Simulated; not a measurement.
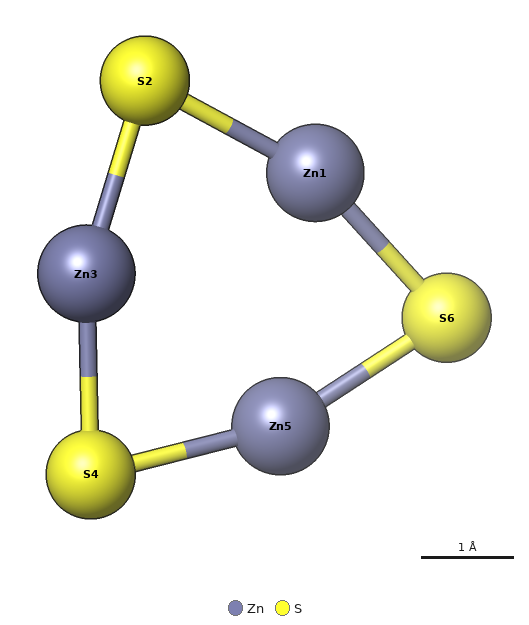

**Figure 1.** The starting structure (ball-and-stick view, seen at a tilt; atoms are numbered from 1 in the order of the input). Sticks mark near contacts. Bond lengths as drawn: S–Zn 2.19 Å.

**Zn$_{3}$S$_{3}$: geometry relaxation**

System: Zn$_{3}$S$_{3}$ ((ZnS)3 ring).
Method: RKS PBE0-D4/def2-SVP.

Figures and captions count atoms from 1; the log counts them from 0 in places.

### The program's output
```
The last accepted step is kept in [file] (removed where the run ends without a failure and the disk answers)
Engine: dft, aarch64-unknown-linux-gnu
Functional definition: PBE0
  parameter a = 0.25
  parameter kappa = 0.804
  parameter beta = 0.06672455060314922
  exchange = (1 - a)*pbe_x(kappa = kappa, mu = beta*pi^2/3) + a*exact_x
  correlation = pbe_c(beta = beta)
1452 factors; integrals over basis functions are off by at most 2.9e-4 eV
mean field evaluation 1: about -177702.2979 eV, gradient 5.8e1 eV
mean field evaluation 2: about -177692.8134 eV, gradient 9.1e1 eV
mean field evaluation 4: about -177708.6295 eV, gradient 1.2e0 eV
mean field evaluation 8: about -177708.8476 eV, gradient 4.9e-2 eV
mean field -177708.84756874 eV, -6530.6796927681 hartree, gradient 8.0e-5 eV, S^2 0.000000; 0 other end points of the search recorded, 0 dependent functions left out
the calculation of the forces begins
reference -177708.84761286 eV, -6530.6796943895 hartree; 69, 69 occupied and 78, 78 virtual orbitals, 1452 factors
relax step   1: F+E_penalty+E_count = -177709.14201063 eV  Δ(F+E_penalty+E_count) = +0.000e0 eV  max|allowed force component| = 2.480e-1 eV/Å  Δτ_max = 0.0000 Å  (27 SCF iters, accepted)
these checks for a lower state are left out or cut short: starts, cluster_reference, orbital_swaps, neighbouring_geometries, increment
1452 factors; integrals over basis functions are off by at most 3.1e-4 eV
mean field evaluation 16: about -177708.6386 eV, gradient 2.4e0 eV
mean field -177708.86385614 eV, -6530.6802913190 hartree, gradient 7.8e-6 eV, S^2 0.000000; 0 other end points of the search recorded, 0 dependent functions left out
the calculation of the forces begins
reference -177708.86390070 eV, -6530.6802929565 hartree; 69, 69 occupied and 78, 78 virtual orbitals, 1452 factors
relax step   2: F+E_penalty+E_count = -177709.15886887 eV  Δ(F+E_penalty+E_count) = -1.686e-2 eV  max|allowed force component| = 5.673e-2 eV/Å  Δτ_max = 0.0288 Å  (32 SCF iters, accepted)
these checks for a lower state are left out or cut short: starts, cluster_reference, orbital_swaps, neighbouring_geometries, increment
1452 factors; integrals over basis functions are off by at most 3.1e-4 eV
mean field -177708.86423640 eV, -6530.6803052931 hartree, gradient 7.3e-6 eV, S^2 0.000000; 0 other end points of the search recorded, 0 dependent functions left out
the calculation of the forces begins
reference -177708.86428106 eV, -6530.6803069343 hartree; 69, 69 occupied and 78, 78 virtual orbitals, 1452 factors
relax step   3: F+E_penalty+E_count = -177709.15949149 eV  Δ(F+E_penalty+E_count) = -6.226e-4 eV  max|allowed force component| = 1.485e-3 eV/Å  Δτ_max = 0.0059 Å  (32 SCF iters, accepted)
1452 factors; integrals over basis functions are off by at most 3.1e-4 eV
mean field evaluation 32: about -177702.4555 eV, gradient 5.7e1 eV
```

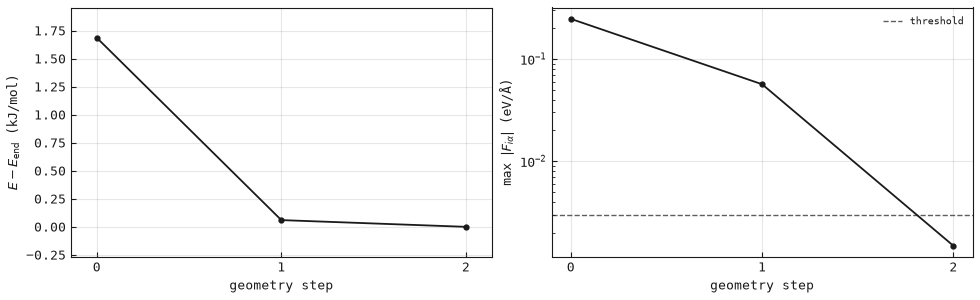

**Figure 2.** Progress of the relaxation, step by step (the first geometry is step 0 here and step 1 in the log).

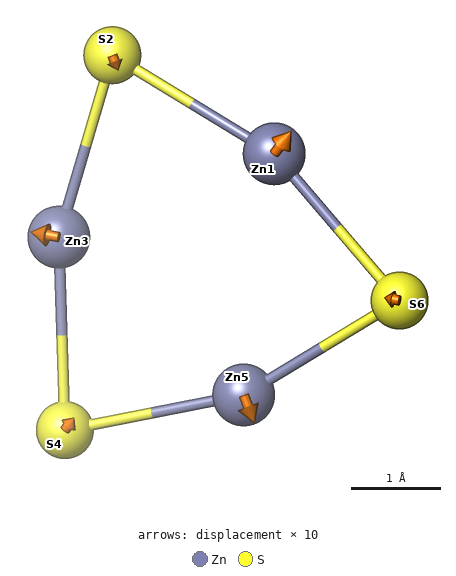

**Figure 3.** The starting structure with the displacements as orange arrows, magnified 10 times (ball-and-stick view, seen at a tilt). The two geometries are laid on each other by the best rigid fit. The largest moves after the best rigid fit, 0.035 Å, are those of Zn1, Zn3 and Zn5. Largest moves by element: Zn 0.035 Å, S 0.019 Å. Among the contacts that change: S2–Zn3 2.194 → 2.185 Å. Among the angles that change: Zn3–S4–Zn5 78.8° → 81.2°, S2–Zn3–S4 161.2° → 158.8°. After 2 geometry steps the energy has fallen by 1.69 kJ/mol. Largest force component: 0.25 eV/Å at the start, 0.0015 eV/Å at the end. (Atoms are counted from 1 in the order of the input.)

```
mean field -177708.86423640 eV, -6530.6803052931 hartree, gradient 7.3e-6 eV, S^2 0.000000; 1 other end points of the search recorded, 0 dependent functions left out
the calculation of the forces begins
reference -177708.86428106 eV, -6530.6803069343 hartree; 69, 69 occupied and 78, 78 virtual orbitals, 1452 factors
Total energy: -177709.15953615 eV, -6530.6911573589 hartree
Atom 0 at    -0.902757     1.060895     0.870119 Å, force     0.001008    -0.000939    -0.000748 eV/Å
Atom 1 at    -0.598260    -0.517244     2.350746 Å, force     0.000261     0.000181    -0.000820 eV/Å
Atom 2 at     0.506625    -1.403340     0.686566 Å, force    -0.000717     0.001255    -0.000712 eV/Å
Atom 3 at     1.362997    -1.602195    -1.314067 Å, force    -0.000339     0.000564     0.000500 eV/Å
Atom 4 at     0.396114     0.342469    -1.556652 Å, force    -0.000355    -0.000252     0.001485 eV/Å
Atom 5 at    -0.764721     2.119415    -1.036702 Å, force     0.000142    -0.000809     0.000294 eV/Å
Dipole moment:    -0.000021     0.000028     0.000033 e Å
```

### Trajectory as extended XYZ (Å, eV, eV/Å), 3 frames, from step=1 to step=3
```
6
Properties=species:S:1:pos:R:3:forces:R:3 step=1 energy=-177709.14201
Zn   -0.8838    1.0384    0.8516   -0.1091   0.1285   0.1060
S    -0.6029   -0.5212    2.3687    0.0632   0.0547  -0.2480
Zn    0.4962   -1.3736    0.6722    0.0607  -0.1702   0.0833
S     1.3733   -1.6145   -1.3241   -0.1431   0.1686   0.1385
Zn    0.3877    0.3352   -1.5237    0.0480   0.0419  -0.1889
S    -0.7704    2.1357   -1.0446    0.0802  -0.2235   0.1091
6
Properties=species:S:1:pos:R:3:forces:R:3 step=2 energy=-177709.15887
Zn   -0.8996    1.0570    0.8669   -0.0160   0.0192   0.0159
S    -0.5993   -0.5181    2.3547    0.0145   0.0125  -0.0567
Zn    0.5049   -1.3982    0.6841    0.0086  -0.0253   0.0124
S     1.3652   -1.6049   -1.3163   -0.0325   0.0384   0.0316
Zn    0.3947    0.3412   -1.5510    0.0071   0.0065  -0.0281
S    -0.7659    2.1230   -1.0384    0.0182  -0.0512   0.0248
6
Properties=species:S:1:pos:R:3:forces:R:3 step=3 energy=-177709.15949
Zn   -0.9028    1.0609    0.8701    0.0010  -0.0009  -0.0007
S    -0.5983   -0.5172    2.3507    0.0003   0.0002  -0.0008
Zn    0.5066   -1.4033    0.6866   -0.0007   0.0013  -0.0007
S     1.3630   -1.6022   -1.3141   -0.0003   0.0006   0.0005
Zn    0.3961    0.3425   -1.5567   -0.0004  -0.0003   0.0015
S    -0.7647    2.1194   -1.0367    0.0001  -0.0008   0.0003
```

The run was set up as follows.

### Input
```yaml
crystal:
  periodic: [false, false, false]
  atoms:
    - { symbol: Zn, position_ang: [-0.883828, 1.038396, 0.851642] }
    - { symbol: S, position_ang: [-0.602874, -0.521219, 2.368697] }
    - { symbol: Zn, position_ang: [0.496164, -1.37361, 0.672153] }
    - { symbol: S, position_ang: [1.373276, -1.614468, -1.324148] }
    - { symbol: Zn, position_ang: [0.387692, 0.335204, -1.523746] }
    - { symbol: S, position_ang: [-0.770431, 2.135698, -1.044588] }
basis:
  gaussian: { orbitals: def2-SVP }
hamiltonian:
  xc: pbe0
  dispersion: d4
output:
  forces: true
relax:
  f_tol: 0.003
  max_steps: 120
```

Launched with:
```bash
dft run input.yaml --threads 1 --pin off --max-ram 2560MiB --backend cpu --events-out ev --progress --plain --runs-dir out
```

### Key numbers

- outcome: converged
- total energy: −177709.1595 eV
- mean-field energy: −177708.8643 eV
- largest force (length of the vector) at the end: 0.002 eV/Å
- hardware: 1 thread of Arm Neoverse N1, 98 GiB of memory available, shared host
- wall time: 2 min
- peak memory: 0.51 GiB
